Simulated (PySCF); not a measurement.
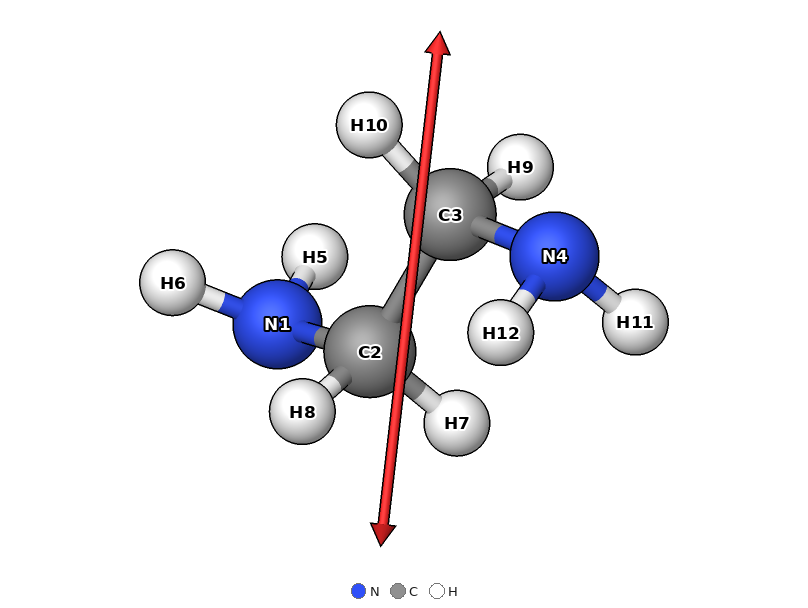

The double arrow shows the direction of the transition dipole to excited singlet state 2 (its length means nothing). Geometry: a frame of a GFN2-xTB molecular-dynamics simulation, not a minimum. Level of theory: TDDFT PBE0/def2-SVPD, vertical, gas phase, core orbitals frozen in the response (PySCF 2.14.0).

Where does the transition lie, and how strong is it?

5.92 eV (209 nm), oscillator strength 0.043, mainly HOMO → LUMO+1 (weight 0.87); transition dipole 1.38 D.

Cost: the TDDFT PBE0/def2-SVPD run behind this (12 atoms in its input) took 16 s of wall time on one thread of Arm Neoverse N1, with a peak memory of 0.58 GiB. The host was shared with other jobs.
